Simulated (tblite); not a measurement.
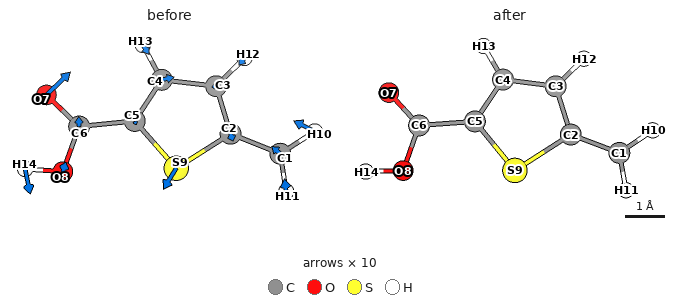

The structure of C₆H₅O₂S (multiplicity 2) before (left) and after (right) a relaxation, at one scale. The blue arrows give the displacements, 10 times their true length.

The picture is a ball-and-stick view, seen at a tilt.

All numbers below come from tblite 0.8.0, GFN2-xTB geometry optimisation, gas phase. 

### What changed between the two?

Over 25 geometry steps the energy falls by 0.211 eV. The atom that moves furthest after the best rigid fit is O7 (0.092 Å). By element the largest moves are O 0.092 Å, H 0.076 Å, S 0.071 Å, C 0.035 Å. Near-neighbour distances that change, for instance: C2–S9 1.715 → 1.770 Å, C1–C2 1.397 → 1.351 Å, C3–C4 1.413 → 1.369 Å, C4–C5 1.367 → 1.397 Å. Bond angles that change, for instance: C6–O8–H14 103.8° → 109.7°, O7–C6–O8 118.7° → 122.5°, C2–S9–C5 93.4° → 91.1°. Cost: 0.59 s on 1 thread of Intel(R) Xeon(R) Processor @ 2.50GHz, with other jobs on the host.
